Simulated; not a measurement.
**Molecular dynamics, with input and output: GaN2H6Cl (part 1 of 3)**

System: GaN2H6Cl.
Method: RKS r2SCAN-D4/def2-SVP.

It belongs to a series of runs on one base structure; here: dynamics from the highest image of the converged band. Figures and captions count atoms from 1; the log counts them from 0 in places.

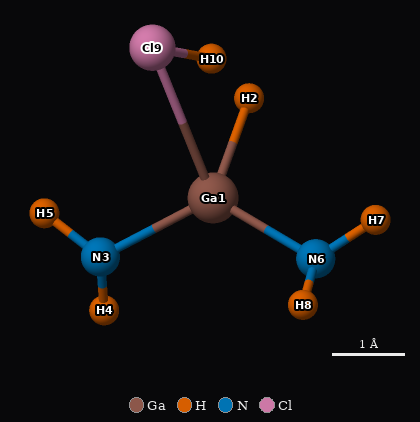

The input geometry (ball-and-stick view, seen at a tilt; atoms are numbered from 1 in the order of the input). Sticks mark near contacts.

### Input file
```yaml
crystal:
  periodic: [false, false, false]
  atoms:
    - { symbol: Ga, position_ang: [0.010203, 0.183525, -0.163343] }
    - { symbol: H, position_ang: [-0.024087, -0.098394, 1.50743] }
    - { symbol: "N", position_ang: [1.586816, 0.206805, -1.080108] }
    - { symbol: H, position_ang: [1.881812, -0.677852, -1.488384] }
    - { symbol: H, position_ang: [2.379948, 0.631943, -0.605727] }
    - { symbol: "N", position_ang: [-1.591205, -0.248777, -0.902097] }
    - { symbol: H, position_ang: [-2.418162, -0.23349, -0.312026] }
    - { symbol: H, position_ang: [-1.811494, 0.159589, -1.807182] }
    - { symbol: Cl, position_ang: [0.121329, 2.448339, 1.088982] }
    - { symbol: H, position_ang: [0.025242, 1.021012, 1.591454] }
basis:
  gaussian: { orbitals: def2-SVP }
hamiltonian:
  xc: r2scan
  dispersion: d4
md:
  timestep: 0.5
  n_steps: 200
  ensemble: nve
  temperature: 300.0
  initial_velocities: maxwell_boltzmann
  seed: 11758
```

Command:
```bash
dft run input.yaml --threads 4 --pin off --max-ram 5120MiB --backend cpu --events-out ev --progress --plain --runs-dir out
```

### Output
```
Engine: dft, aarch64-unknown-linux-gnu
Functional definition: r2SCAN
  parameter k0 = 0.174
  parameter k1 = 0.065
  parameter a1 = 4.9479
  exchange = r2scan_x(k0 = k0, k1 = k1, a1 = a1)
  correlation = r2scan_c
1242 factors; their error is unknown
mean field evaluation 1: about -67949.6161 eV, gradient 8.4e1 eV
mean field evaluation 2: about -67888.1334 eV, gradient 1.6e2 eV
mean field evaluation 4: about -67963.3528 eV, gradient 8.0e0 eV
mean field evaluation 8: about -67963.5154 eV, gradient 1.3e-1 eV
mean field evaluation 16: about -67963.4529 eV, gradient 1.4e-3 eV
mean field -67963.45287273 eV, -2497.6108257898 hartree, gradient 3.3e-5 eV, S^2 0.000000; 0 other end points of the search recorded, 0 dependent functions left out
the calculation of the forces begins
reference -67963.45288393 eV, -2497.6108262015 hartree; 34, 34 occupied and 74, 74 virtual orbitals, 1242 factors
md step     0: t =     0.00 fs  T =   300.0 K  F+E_penalty+E_count = -67963.50536389 eV  E_kin = 0.310224 eV  conserved = -67963.19513989 eV  (29 SCF iters)
these checks for a lower state are left out or cut short: starts, cluster_reference, orbital_swaps, neighbouring_geometries, increment
1242 factors; their error is unknown
mean field -67963.44737557 eV, -2497.6106237731 hartree, gradient 2.4e-5 eV, S^2 0.000000; 0 other end points of the search recorded, 0 dependent functions left out
the calculation of the forces begins
reference -67963.44738678 eV, -2497.6106241851 hartree; 34, 34 occupied and 74, 74 virtual orbitals, 1242 factors
md step     1: t =     0.50 fs  T =   294.8 K  F+E_penalty+E_count = -67963.49984437 eV  E_kin = 0.304847 eV  conserved = -67963.19499771 eV  (30 SCF iters)
[... from here on the SCF iterations and repeated set-up lines of each step are left out, up to the last step ...]
md step     2: t =     1.00 fs  T =   281.0 K  F+E_penalty+E_count = -67963.48529191 eV  E_kin = 0.290620 eV  conserved = -67963.19467194 eV  (31 SCF iters)
md step     3: t =     1.50 fs  T =   263.3 K  F+E_penalty+E_count = -67963.46662014 eV  E_kin = 0.272309 eV  conserved = -67963.19431090 eV  (31 SCF iters)
md step     4: t =     2.00 fs  T =   246.8 K  F+E_penalty+E_count = -67963.44928709 eV  E_kin = 0.255195 eV  conserved = -67963.19409184 eV  (31 SCF iters)
md step     5: t =     2.50 fs  T =   234.5 K  F+E_penalty+E_count = -67963.43664067 eV  E_kin = 0.242534 eV  conserved = -67963.19410649 eV  (32 SCF iters)
md step     6: t =     3.00 fs  T =   226.5 K  F+E_penalty+E_count = -67963.42853674 eV  E_kin = 0.234235 eV  conserved = -67963.19430171 eV  (32 SCF iters)
md step     7: t =     3.50 fs  T =   220.1 K  F+E_penalty+E_count = -67963.42209501 eV  E_kin = 0.227566 eV  conserved = -67963.19452864 eV  (33 SCF iters)
md step     8: t =     4.00 fs  T =   212.0 K  F+E_penalty+E_count = -67963.41390064 eV  E_kin = 0.219251 eV  conserved = -67963.19464936 eV  (33 SCF iters)
md step     9: t =     4.50 fs  T =   200.7 K  F+E_penalty+E_count = -67963.40211001 eV  E_kin = 0.207502 eV  conserved = -67963.19460753 eV  (33 SCF iters)
md step    10: t =     5.00 fs  T =   186.6 K  F+E_penalty+E_count = -67963.38737538 eV  E_kin = 0.192946 eV  conserved = -67963.19442890 eV  (32 SCF iters)
md step    11: t =     5.50 fs  T =   172.4 K  F+E_penalty+E_count = -67963.37248877 eV  E_kin = 0.178299 eV  conserved = -67963.19418940 eV  (33 SCF iters)
md step    12: t =     6.00 fs  T =   161.7 K  F+E_penalty+E_count = -67963.36121768 eV  E_kin = 0.167239 eV  conserved = -67963.19397899 eV  (32 SCF iters)
md step    13: t =     6.50 fs  T =   157.6 K  F+E_penalty+E_count = -67963.35687964 eV  E_kin = 0.163002 eV  conserved = -67963.19387723 eV  (31 SCF iters)
md step    14: t =     7.00 fs  T =   161.6 K  F+E_penalty+E_count = -67963.36107202 eV  E_kin = 0.167139 eV  conserved = -67963.19393344 eV  (31 SCF iters)
md step    15: t =     7.50 fs  T =   172.9 K  F+E_penalty+E_count = -67963.37289958 eV  E_kin = 0.178751 eV  conserved = -67963.19414831 eV  (32 SCF iters)
md step    16: t =     8.00 fs  T =   188.1 K  F+E_penalty+E_count = -67963.38898896 eV  E_kin = 0.194524 eV  conserved = -67963.19446463 eV  (32 SCF iters)
md step    17: t =     8.50 fs  T =   202.7 K  F+E_penalty+E_count = -67963.40442156 eV  E_kin = 0.209646 eV  conserved = -67963.19477557 eV  (31 SCF iters)
md step    18: t =     9.00 fs  T =   212.2 K  F+E_penalty+E_count = -67963.41442578 eV  E_kin = 0.219468 eV  conserved = -67963.19495743 eV  (31 SCF iters)
md step    19: t =     9.50 fs  T =   214.1 K  F+E_penalty+E_count = -67963.41630125 eV  E_kin = 0.221381 eV  conserved = -67963.19492074 eV  (30 SCF iters)
md step    20: t =    10.00 fs  T =   209.0 K  F+E_penalty+E_count = -67963.41074612 eV  E_kin = 0.216076 eV  conserved = -67963.19467056 eV  (31 SCF iters)
md step    21: t =    10.50 fs  T =   200.5 K  F+E_penalty+E_count = -67963.40170580 eV  E_kin = 0.207377 eV  conserved = -67963.19432925 eV  (31 SCF iters)
md step    22: t =    11.00 fs  T =   193.7 K  F+E_penalty+E_count = -67963.39444061 eV  E_kin = 0.200352 eV  conserved = -67963.19408821 eV  (32 SCF iters)
md step    23: t =    11.50 fs  T =   192.0 K  F+E_penalty+E_count = -67963.39265079 eV  E_kin = 0.198571 eV  conserved = -67963.19407943 eV  (32 SCF iters)
md step    24: t =    12.00 fs  T =   195.5 K  F+E_penalty+E_count = -67963.39649069 eV  E_kin = 0.202207 eV  conserved = -67963.19428393 eV  (32 SCF iters)
md step    25: t =    12.50 fs  T =   201.4 K  F+E_penalty+E_count = -67963.40283675 eV  E_kin = 0.208283 eV  conserved = -67963.19455403 eV  (32 SCF iters)
md step    26: t =    13.00 fs  T =   205.7 K  F+E_penalty+E_count = -67963.40748895 eV  E_kin = 0.212761 eV  conserved = -67963.19472791 eV  (32 SCF iters)
md step    27: t =    13.50 fs  T =   205.9 K  F+E_penalty+E_count = -67963.40764903 eV  E_kin = 0.212924 eV  conserved = -67963.19472500 eV  (32 SCF iters)
md step    28: t =    14.00 fs  T =   201.8 K  F+E_penalty+E_count = -67963.40322805 eV  E_kin = 0.208666 eV  conserved = -67963.19456211 eV  (32 SCF iters)
md step    29: t =    14.50 fs  T =   195.7 K  F+E_penalty+E_count = -67963.39666289 eV  E_kin = 0.202347 eV  conserved = -67963.19431593 eV  (31 SCF iters)
md step    30: t =    15.00 fs  T =   191.2 K  F+E_penalty+E_count = -67963.39175471 eV  E_kin = 0.197675 eV  conserved = -67963.19408008 eV  (32 SCF iters)
md step    31: t =    15.50 fs  T =   191.7 K  F+E_penalty+E_count = -67963.39218524 eV  E_kin = 0.198247 eV  conserved = -67963.19393799 eV  (32 SCF iters)
md step    32: t =    16.00 fs  T =   199.4 K  F+E_penalty+E_count = -67963.40017115 eV  E_kin = 0.206225 eV  conserved = -67963.19394577 eV  (30 SCF iters)
md step    33: t =    16.50 fs  T =   214.2 K  F+E_penalty+E_count = -67963.41557031 eV  E_kin = 0.221455 eV  conserved = -67963.19411482 eV  (31 SCF iters)
md step    34: t =    17.00 fs  T =   233.4 K  F+E_penalty+E_count = -67963.43571649 eV  E_kin = 0.241317 eV  conserved = -67963.19439987 eV  (32 SCF iters)
md step    35: t =    17.50 fs  T =   252.8 K  F+E_penalty+E_count = -67963.45616088 eV  E_kin = 0.261459 eV  conserved = -67963.19470214 eV  (31 SCF iters)
md step    36: t =    18.00 fs  T =   268.2 K  F+E_penalty+E_count = -67963.47224075 eV  E_kin = 0.277343 eV  conserved = -67963.19489767 eV  (32 SCF iters)
md step    37: t =    18.50 fs  T =   276.7 K  F+E_penalty+E_count = -67963.48100573 eV  E_kin = 0.286115 eV  conserved = -67963.19489122 eV  (32 SCF iters)
md step    38: t =    19.00 fs  T =   278.5 K  F+E_penalty+E_count = -67963.48265926 eV  E_kin = 0.287986 eV  conserved = -67963.19467328 eV  (30 SCF iters)
md step    39: t =    19.50 fs  T =   276.8 K  F+E_penalty+E_count = -67963.48060831 eV  E_kin = 0.286251 eV  conserved = -67963.19435692 eV  (32 SCF iters)
md step    40: t =    20.00 fs  T =   276.2 K  F+E_penalty+E_count = -67963.47970332 eV  E_kin = 0.285577 eV  conserved = -67963.19412613 eV  (31 SCF iters)
md step    41: t =    20.50 fs  T =   279.8 K  F+E_penalty+E_count = -67963.48345044 eV  E_kin = 0.289332 eV  conserved = -67963.19411854 eV  (32 SCF iters)
md step    42: t =    21.00 fs  T =   287.8 K  F+E_penalty+E_count = -67963.49195007 eV  E_kin = 0.297624 eV  conserved = -67963.19432651 eV  (32 SCF iters)
md step    43: t =    21.50 fs  T =   297.3 K  F+E_penalty+E_count = -67963.50199526 eV  E_kin = 0.307383 eV  conserved = -67963.19461202 eV  (31 SCF iters)
md step    44: t =    22.00 fs  T =   304.0 K  F+E_penalty+E_count = -67963.50912594 eV  E_kin = 0.314310 eV  conserved = -67963.19481556 eV  (30 SCF iters)
md step    45: t =    22.50 fs  T =   304.8 K  F+E_penalty+E_count = -67963.51006927 eV  E_kin = 0.315218 eV  conserved = -67963.19485131 eV  (31 SCF iters)
md step    46: t =    23.00 fs  T =   299.2 K  F+E_penalty+E_count = -67963.50412501 eV  E_kin = 0.309399 eV  conserved = -67963.19472645 eV  (31 SCF iters)
md step    47: t =    23.50 fs  T =   288.8 K  F+E_penalty+E_count = -67963.49313971 eV  E_kin = 0.298635 eV  conserved = -67963.19450443 eV  (30 SCF iters)
md step    48: t =    24.00 fs  T =   276.9 K  F+E_penalty+E_count = -67963.48055713 eV  E_kin = 0.286293 eV  conserved = -67963.19426417 eV  (32 SCF iters)
md step    49: t =    24.50 fs  T =   267.0 K  F+E_penalty+E_count = -67963.47016123 eV  E_kin = 0.276082 eV  conserved = -67963.19407877 eV  (32 SCF iters)
md step    50: t =    25.00 fs  T =   262.0 K  F+E_penalty+E_count = -67963.46489103 eV  E_kin = 0.270887 eV  conserved = -67963.19400381 eV  (30 SCF iters)
md step    51: t =    25.50 fs  T =   262.9 K  F+E_penalty+E_count = -67963.46593733 eV  E_kin = 0.271870 eV  conserved = -67963.19406707 eV  (32 SCF iters)
md step    52: t =    26.00 fs  T =   268.9 K  F+E_penalty+E_count = -67963.47231140 eV  E_kin = 0.278057 eV  conserved = -67963.19425449 eV  (32 SCF iters)
md step    53: t =    26.50 fs  T =   277.1 K  F+E_penalty+E_count = -67963.48109557 eV  E_kin = 0.286592 eV  conserved = -67963.19450364 eV  (32 SCF iters)
md step    54: t =    27.00 fs  T =   284.1 K  F+E_penalty+E_count = -67963.48845935 eV  E_kin = 0.293745 eV  conserved = -67963.19471402 eV  (31 SCF iters)
md step    55: t =    27.50 fs  T =   286.7 K  F+E_penalty+E_count = -67963.49122957 eV  E_kin = 0.296445 eV  conserved = -67963.19478490 eV  (32 SCF iters)
md step    56: t =    28.00 fs  T =   284.1 K  F+E_penalty+E_count = -67963.48841223 eV  E_kin = 0.293738 eV  conserved = -67963.19467396 eV  (32 SCF iters)
md step    57: t =    28.50 fs  T =   277.9 K  F+E_penalty+E_count = -67963.48181172 eV  E_kin = 0.287377 eV  conserved = -67963.19443427 eV  (32 SCF iters)
md step    58: t =    29.00 fs  T =   271.7 K  F+E_penalty+E_count = -67963.47516397 eV  E_kin = 0.280960 eV  conserved = -67963.19420387 eV  (31 SCF iters)
md step    59: t =    29.50 fs  T =   268.8 K  F+E_penalty+E_count = -67963.47203261 eV  E_kin = 0.277912 eV  conserved = -67963.19412062 eV  (32 SCF iters)
md step    60: t =    30.00 fs  T =   270.3 K  F+E_penalty+E_count = -67963.47374215 eV  E_kin = 0.279518 eV  conserved = -67963.19422433 eV  (32 SCF iters)
md step    61: t =    30.50 fs  T =   275.0 K  F+E_penalty+E_count = -67963.47876844 eV  E_kin = 0.284334 eV  conserved = -67963.19443414 eV  (32 SCF iters)
md step    62: t =    31.00 fs  T =   279.8 K  F+E_penalty+E_count = -67963.48391554 eV  E_kin = 0.289295 eV  conserved = -67963.19462031 eV  (31 SCF iters)
md step    63: t =    31.50 fs  T =   282.0 K  F+E_penalty+E_count = -67963.48626414 eV  E_kin = 0.291571 eV  conserved = -67963.19469342 eV  (31 SCF iters)
md step    64: t =    32.00 fs  T =   280.4 K  F+E_penalty+E_count = -67963.48457563 eV  E_kin = 0.289936 eV  conserved = -67963.19463999 eV  (31 SCF iters)
md step    65: t =    32.50 fs  T =   275.7 K  F+E_penalty+E_count = -67963.47957759 eV  E_kin = 0.285078 eV  conserved = -67963.19449954 eV  (30 SCF iters)
md step    66: t =    33.00 fs  T =   269.9 K  F+E_penalty+E_count = -67963.47339686 eV  E_kin = 0.279066 eV  conserved = -67963.19433039 eV  (31 SCF iters)
md step    67: t =    33.50 fs  T =   265.4 K  F+E_penalty+E_count = -67963.46865733 eV  E_kin = 0.274470 eV  conserved = -67963.19418700 eV  (32 SCF iters)
md step    68: t =    34.00 fs  T =   264.5 K  F+E_penalty+E_count = -67963.46759234 eV  E_kin = 0.273477 eV  conserved = -67963.19411575 eV  (32 SCF iters)
md step    69: t =    34.50 fs  T =   268.0 K  F+E_penalty+E_count = -67963.47129648 eV  E_kin = 0.277148 eV  conserved = -67963.19414834 eV  (32 SCF iters)
md step    70: t =    35.00 fs  T =   275.5 K  F+E_penalty+E_count = -67963.47922744 eV  E_kin = 0.284937 eV  conserved = -67963.19429010 eV  (32 SCF iters)
md step    71: t =    35.50 fs  T =   284.9 K  F+E_penalty+E_count = -67963.48915360 eV  E_kin = 0.294649 eV  conserved = -67963.19450446 eV  (32 SCF iters)
md step    72: t =    36.00 fs  T =   293.1 K  F+E_penalty+E_count = -67963.49776690 eV  E_kin = 0.303057 eV  conserved = -67963.19471020 eV  (32 SCF iters)
md step    73: t =    36.50 fs  T =   297.0 K  F+E_penalty+E_count = -67963.50197097 eV  E_kin = 0.307166 eV  conserved = -67963.19480498 eV  (32 SCF iters)
md step    74: t =    37.00 fs  T =   295.6 K  F+E_penalty+E_count = -67963.50043843 eV  E_kin = 0.305719 eV  conserved = -67963.19471955 eV  (32 SCF iters)
md step    75: t =    37.50 fs  T =   290.3 K  F+E_penalty+E_count = -67963.49461794 eV  E_kin = 0.300145 eV  conserved = -67963.19447279 eV  (32 SCF iters)
md step    76: t =    38.00 fs  T =   284.5 K  F+E_penalty+E_count = -67963.48837659 eV  E_kin = 0.294191 eV  conserved = -67963.19418588 eV  (32 SCF iters)
md step    77: t =    38.50 fs  T =   282.5 K  F+E_penalty+E_count = -67963.48614234 eV  E_kin = 0.292127 eV  conserved = -67963.19401531 eV  (31 SCF iters)
md step    78: t =    39.00 fs  T =   286.7 K  F+E_penalty+E_count = -67963.49054650 eV  E_kin = 0.296497 eV  conserved = -67963.19404918 eV  (31 SCF iters)
md step    79: t =    39.50 fs  T =   296.8 K  F+E_penalty+E_count = -67963.50111175 eV  E_kin = 0.306866 eV  conserved = -67963.19424622 eV  (32 SCF iters)
md step    80: t =    40.00 fs  T =   309.8 K  F+E_penalty+E_count = -67963.51482266 eV  E_kin = 0.320337 eV  conserved = -67963.19448586 eV  (32 SCF iters)
md step    81: t =    40.50 fs  T =   322.3 K  F+E_penalty+E_count = -67963.52793929 eV  E_kin = 0.333284 eV  conserved = -67963.19465567 eV  (32 SCF iters)
md step    82: t =    41.00 fs  T =   331.7 K  F+E_penalty+E_count = -67963.53774078 eV  E_kin = 0.343034 eV  conserved = -67963.19470685 eV  (32 SCF iters)
md step    83: t =    41.50 fs  T =   337.2 K  F+E_penalty+E_count = -67963.54334723 eV  E_kin = 0.348699 eV  conserved = -67963.19464776 eV  (32 SCF iters)
md step    84: t =    42.00 fs  T =   339.5 K  F+E_penalty+E_count = -67963.54563782 eV  E_kin = 0.351121 eV  conserved = -67963.19451647 eV  (32 SCF iters)
md step    85: t =    42.50 fs  T =   340.7 K  F+E_penalty+E_count = -67963.54666354 eV  E_kin = 0.352302 eV  conserved = -67963.19436194 eV  (32 SCF iters)
md step    86: t =    43.00 fs  T =   342.9 K  F+E_penalty+E_count = -67963.54885802 eV  E_kin = 0.354621 eV  conserved = -67963.19423665 eV  (32 SCF iters)
md step    87: t =    43.50 fs  T =   348.1 K  F+E_penalty+E_count = -67963.55417770 eV  E_kin = 0.359986 eV  conserved = -67963.19419149 eV  (32 SCF iters)
md step    88: t =    44.00 fs  T =   356.9 K  F+E_penalty+E_count = -67963.56329108 eV  E_kin = 0.369032 eV  conserved = -67963.19425905 eV  (31 SCF iters)
md step    89: t =    44.50 fs  T =   368.1 K  F+E_penalty+E_count = -67963.57507416 eV  E_kin = 0.380637 eV  conserved = -67963.19443686 eV  (31 SCF iters)
md step    90: t =    45.00 fs  T =   379.1 K  F+E_penalty+E_count = -67963.58670901 eV  E_kin = 0.392040 eV  conserved = -67963.19466901 eV  (31 SCF iters)
md step    91: t =    45.50 fs  T =   386.5 K  F+E_penalty+E_count = -67963.59457197 eV  E_kin = 0.399712 eV  conserved = -67963.19485957 eV  (31 SCF iters)
md step    92: t =    46.00 fs  T =   387.6 K  F+E_penalty+E_count = -67963.59571503 eV  E_kin = 0.400803 eV  conserved = -67963.19491246 eV  (30 SCF iters)
md step    93: t =    46.50 fs  T =   381.5 K  F+E_penalty+E_count = -67963.58933040 eV  E_kin = 0.394546 eV  conserved = -67963.19478465 eV  (30 SCF iters)
md step    94: t =    47.00 fs  T =   370.2 K  F+E_penalty+E_count = -67963.57737917 eV  E_kin = 0.382855 eV  conserved = -67963.19452431 eV  (30 SCF iters)
md step    95: t =    47.50 fs  T =   357.4 K  F+E_penalty+E_count = -67963.56384496 eV  E_kin = 0.369592 eV  conserved = -67963.19425306 eV  (31 SCF iters)
md step    96: t =    48.00 fs  T =   347.0 K  F+E_penalty+E_count = -67963.55289028 eV  E_kin = 0.358796 eV  conserved = -67963.19409415 eV  (32 SCF iters)
md step    97: t =    48.50 fs  T =   341.3 K  F+E_penalty+E_count = -67963.54699734 eV  E_kin = 0.352902 eV  conserved = -67963.19409534 eV  (30 SCF iters)
md step    98: t =    49.00 fs  T =   340.4 K  F+E_penalty+E_count = -67963.54621933 eV  E_kin = 0.352007 eV  conserved = -67963.19421269 eV  (31 SCF iters)
md step    99: t =    49.50 fs  T =   342.7 K  F+E_penalty+E_count = -67963.54879155 eV  E_kin = 0.354430 eV  conserved = -67963.19436185 eV  (31 SCF iters)
md step   100: t =    50.00 fs  T =   346.1 K  F+E_penalty+E_count = -67963.55240173 eV  E_kin = 0.357927 eV  conserved = -67963.19447444 eV  (32 SCF iters)
md step   101: t =    50.50 fs  T =   348.9 K  F+E_penalty+E_count = -67963.55526663 eV  E_kin = 0.360745 eV  conserved = -67963.19452151 eV  (32 SCF iters)
md step   102: t =    51.00 fs  T =   350.2 K  F+E_penalty+E_count = -67963.55663414 eV  E_kin = 0.362130 eV  conserved = -67963.19450412 eV  (32 SCF iters)
md step   103: t =    51.50 fs  T =   350.4 K  F+E_penalty+E_count = -67963.55679114 eV  E_kin = 0.362349 eV  conserved = -67963.19444169 eV  (32 SCF iters)
md step   104: t =    52.00 fs  T =   350.4 K  F+E_penalty+E_count = -67963.55674772 eV  E_kin = 0.362381 eV  conserved = -67963.19436688 eV  (32 SCF iters)
md step   105: t =    52.50 fs  T =   351.4 K  F+E_penalty+E_count = -67963.55769597 eV  E_kin = 0.363374 eV  conserved = -67963.19432207 eV  (32 SCF iters)
md step   106: t =    53.00 fs  T =   353.9 K  F+E_penalty+E_count = -67963.56033625 eV  E_kin = 0.365991 eV  conserved = -67963.19434551 eV  (32 SCF iters)
md step   107: t =    53.50 fs  T =   357.6 K  F+E_penalty+E_count = -67963.56428596 eV  E_kin = 0.369834 eV  conserved = -67963.19445172 eV  (32 SCF iters)
```

Time and hardware: the r2SCAN-D4/def2-SVP dynamics run behind this (10 atoms in its input) took 8.3 min of wall time on 4 threads of Arm Neoverse V1, with a peak memory of 0.19 GiB. The host was shared, and the program was a development build.
